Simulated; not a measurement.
# Bands of honeycomb BeS monolayer along high-symmetry lines

Honeycomb BeS monolayer; a = 3.440 Å in the plane. The plot shows bands computed with PBE (a plane-wave cutoff of 420 eV and 18 × 18 × 1 k-points). Zero is the top of the valence band.

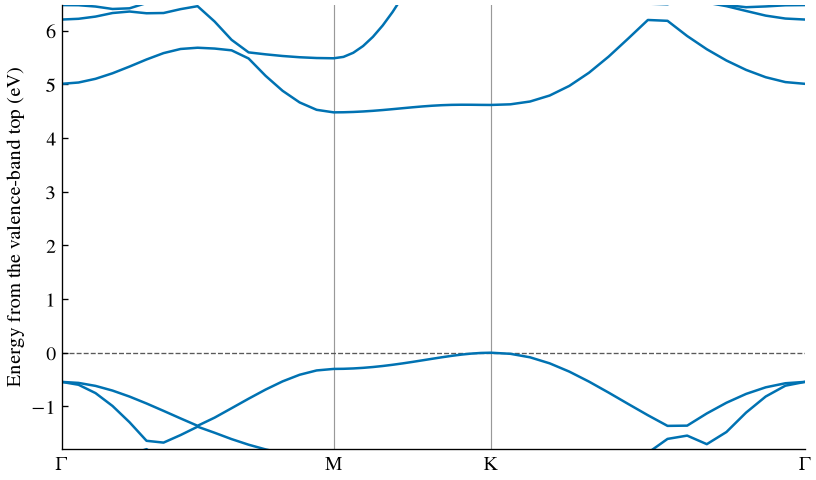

Along this path the valence-band top lies at K and the conduction-band bottom at M. That makes an indirect gap of 4.48 eV. Vertical transitions start at 4.62 eV, at K. PBE as a rule gives too small a gap, so the measured one is probably larger.

Run time: 5.8 s on 2 threads of Arm Neoverse V1, shared host (SCF, bands and DOS, PBE-D3(BJ), BeS, 2 atoms, k-mesh 18×18×1, cutoff 420 eV).
